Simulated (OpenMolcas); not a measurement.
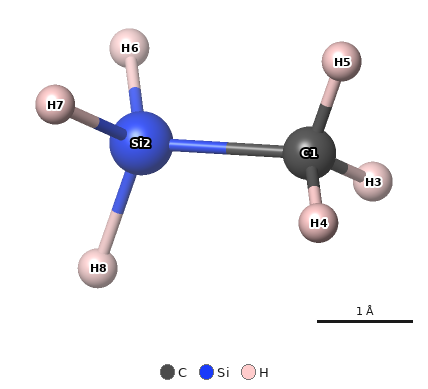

Figure 1. The input geometry (ball-and-stick view, seen at a tilt; atoms are numbered from 1 in the order of the input). Bond lengths as drawn: C–H 1.09 Å, C–Si 1.87 Å and H–Si 1.49 Å.

**Single-point calculation of CH₆Si (part 1 of 2)**

System: CH₆Si, SMILES C[SiH3].
Method: CASPT2/ANO-L-VDZP (OpenMolcas 26.06).

The geometry comes from this level: PBE0-D4/def2-TZVP.

### The input
```
>>> EXPORT MOLCAS_PRINT=2

&GATEWAY
  Coord
  8
  angstrom
  C       -0.181500       0.239740      -0.940300
  Si       0.162420      -0.214550       0.841500
  H       -1.240470       0.112510      -1.175580
  H        0.395470      -0.391420      -1.619800
  H        0.086600       1.280720      -1.133860
  H       -0.624960       0.646220       1.765390
  H        1.605560      -0.040010       1.159870
  H       -0.203110      -1.633210       1.102780
  Basis
  ANO-L-VDZP
  Group
  NoSym
  RICD

&SEWARD

&RASSCF
  FileOrb
  $CurrDir/step2.RasOrb
  Spin
  1
  Nactel
  2 0 0
  Inactive
  12
  Ras2
  2
  OrbListing
  Nothing
  OrbAppear
  Compact

&CASPT2
  Imaginary
  0.2
```

Run on 1 thread of Arm Neoverse V1, 24 GiB of memory available, shared host.

Command:
```bash
export MOLCAS_MEM=1860
pymolcas step3.inp > step3.log
```

### Log
```
--- Start Module: gateway ---

                                              &GATEWAY

                       available to each process: 1.9 GB of memory, 1 thread

++    Symmetry information:
      ---------------------

                    Character Table for C1

                             E
                    a        1  x, y, xy, Rz, z, xz, Ry, yz, Rx, I
--

++    Basis set information:
      ----------------------

      Basis set label: C.ANO-L...3S2P1D.

      Electronic valence basis set:
      ------------------
      Associated Effective Charge   6.000000 au
      Associated Actual Charge      6.000000 au
      Nuclear Model: Point charge

      Shell  nPrim  nBasis  Cartesian Spherical Contaminant
         s      14       3        X
         p       9       2        X
         d       4       1                 X

      Basis set label: SI.ANO-L...4S3P1D.

      Electronic valence basis set:
      ------------------
      Associated Effective Charge  14.000000 au
      Associated Actual Charge     14.000000 au
      Nuclear Model: Point charge

      Shell  nPrim  nBasis  Cartesian Spherical Contaminant
         s      17       4        X
         p      12       3        X
         d       5       1                 X

      Basis set label: H.ANO-L...2S1P.

      Electronic valence basis set:
      ------------------
      Associated Effective Charge   1.000000 au
      Associated Actual Charge      1.000000 au
      Nuclear Model: Point charge

      Shell  nPrim  nBasis  Cartesian Spherical Contaminant
         s       8       2        X
         p       4       1        X
--

++    Molecular structure info:
      -------------------------

                    ************************************************
                    **** Cartesian Coordinates / bohr, angstrom ****
                    ************************************************

     Center  Label                x              y              z                     x              y              z
        1      C1              -0.342985       0.453043      -1.776909             -0.181500       0.239740      -0.940300
        2      SI2              0.306929      -0.405441       1.590205              0.162420      -0.214550       0.841500
        3      H3              -2.344149       0.212613      -2.221524             -1.240470       0.112510      -1.175580
        4      H4               0.747330      -0.739677      -3.060978              0.395470      -0.391420      -1.619800
        5      H5               0.163650       2.420210      -2.142685              0.086600       1.280720      -1.133860
        6      H6              -1.181003       1.221179       3.336104             -0.624960       0.646220       1.765390
        7      H7               3.034069      -0.075608       2.191837              1.605560      -0.040010       1.159870
        8      H8              -0.383822      -3.086320       2.083952             -0.203110      -1.633210       1.102780

                    ***************************************
                    *    InterNuclear Distances / bohr    *
                    ***************************************

               1 C1            2 SI2           3 H3            4 H4            5 H5            6 H6
    1 C1       0.000000
    2 SI2      3.535087        0.000000
    3 H3       2.064011        4.683960        0.000000
    4 H4       2.064025        4.683927        3.341972        0.000000
    5 H5       2.064029        4.683940        3.341969        3.341980        0.000000
    6 H6       5.237863        2.812116        5.766918        6.963195        5.767399        0.000000
    7 H7       5.237835        2.812124        6.963192        5.767341        5.766844        4.556077
    8 H8       5.237844        2.812123        5.767405        5.766849        6.963193        4.556086

               7 H7            8 H8
    7 H7       0.000000
    8 H8       4.556095        0.000000

                    *******************************************
                    *    InterNuclear Distances / angstrom    *
                    *******************************************

               1 C1            2 SI2           3 H3            4 H4            5 H5            6 H6
    1 C1       0.000000
    2 SI2      1.870687        0.000000
    3 H3       1.092228        2.478645        0.000000
    4 H4       1.092235        2.478627        1.768496        0.000000
    5 H5       1.092237        2.478634        1.768494        1.768500        0.000000
    6 H6       2.771758        1.488108        3.051721        3.684764        3.051976        0.000000
    7 H7       2.771743        1.488112        3.684763        3.051946        3.051682        2.410972
    8 H8       2.771748        1.488111        3.051979        3.051685        3.684763        2.410977

               7 H7            8 H8
    7 H7       0.000000
    8 H8       2.410982        0.000000

                    **************************************
                    *    Valence Bond Angles / degree    *
                    **************************************
                          Atom centers                 Phi
                      3 H3       1 C1       4 H4       108.11
                      3 H3       1 C1       5 H5       108.11
                      4 H4       1 C1       5 H5       108.11
                      6 H6       2 SI2      7 H7       108.21
                      6 H6       2 SI2      8 H8       108.21
                      7 H7       2 SI2      8 H8       108.21
--

            Nuclear Potential Energy             62.84865597 au

--- Stop Module: gateway /rc=_RC_ALL_IS_WELL_ ---

--- Start Module: seward ---

                                              &SEWARD

                       available to each process: 1.9 GB of memory, 1 thread

               SEWARD will generate:
                  Multipole Moment integrals up to order  2
                  Kinetic Energy integrals
                  Nuclear Attraction integrals (point charge)
                  One-Electron Hamiltonian integrals
                  Velocity integrals
                  Orbital angular momentum around (  0.0979  -0.1294   0.5074 )
                  Velocity quadrupole around (  0.0979  -0.1294   0.5074 )
                  RI decomposed two-electron repulsion integrals stored Cholesky style
                   - acCD auxiliary basis
                   - CD Threshold:   1.00E-04

                   Integrals are discarded if absolute value <: 1.00E-14
                   Integral cutoff threshold is set to       <: 1.00E-16

            Nuclear Potential Energy             62.84865597 au

      Basis set specifications :
      Symmetry species         a
      Basis functions           62

--- Stop Module: seward /rc=_RC_ALL_IS_WELL_ ---
--- Module seward spent 1 second ---

--- Start Module: rasscf ---

                                              &RASSCF

                       available to each process: 1.9 GB of memory, 1 thread

      Header of the ONEINT file:
      --------------------------

      OrdInt status: non-squared

      Cartesian coordinates in angstrom:
      -----------------------------------------------------
      No.  Label        X            Y            Z
      -----------------------------------------------------
       1   C1        -0.18150000   0.23974000  -0.94030000
       2   SI2        0.16242000  -0.21455000   0.84150000
       3   H3        -1.24047000   0.11251000  -1.17558000
       4   H4         0.39547000  -0.39142000  -1.61980000
       5   H5         0.08660000   1.28072000  -1.13386000
       6   H6        -0.62496000   0.64622000   1.76539000
       7   H7         1.60556000  -0.04001000   1.15987000
       8   H8        -0.20311000  -1.63321000   1.10278000
      -----------------------------------------------------
      Nuclear repulsion energy =   62.84865597

++    Wave function specifications:
      -----------------------------

      Number of closed shell electrons          24
      Number of electrons in active shells       2
      Max number of holes in RAS1 space          0
      Max nr of electrons in RAS3 space          0
      Number of inactive orbitals               12
      Number of active orbitals                  2
      Number of secondary orbitals              48
      Spin quantum number                      0.0
      State symmetry                             1
--

++    Orbital specifications:
      -----------------------

      Symmetry species                           1
                                                 a
      Frozen orbitals                            0
      Inactive orbitals                         12
      Active orbitals                            2
      RAS1 orbitals                              0
      RAS2 orbitals                              2
      RAS3 orbitals                              0
      Secondary orbitals                        48
      Deleted orbitals                           0
      Number of basis functions                 62
--

++    CI expansion specifications:
      ----------------------------

      Number of CSFs                             3
      Number of spin combinations                3
      Number of determinants                     4
      Number of root(s) required                 1
      Root chosen for geometry opt.              1
      CI root used                               1

      highest root included in the CI            1
      max. size of the explicit Hamiltonian      3
--

++    Optimization specifications:
      ----------------------------

      RASSCF algorithm: LK RI/DF
      Maximum number of macro iterations       200
      Maximum number of SX iterations          100
      Threshold for RASSCF energy            1.000E-08
      Threshold for max MO rotation          1.000E-01
      Threshold for max BLB element          1.000E-04
      Level shift parameter                  5.000E-01
      Make Quasi-Newton update
--

      The MO-coefficients are taken from the file:
      step2.RasOrb
      Title: RASSCF average (pseudo-natural) orbitals

      Total molecular charge    0.00

      ************************************************************************************************************************
      *                                            Wave function control section                                             *
      ************************************************************************************************************************

                                         RASSCF iterations: Energy and convergence statistics
                                         ----------------------------------------------------
```

Run time: the OpenMolcas run behind this (8 atoms in its input) took 3.6 s on one thread of Arm Neoverse V1. The machine was shared, so the time is rough.
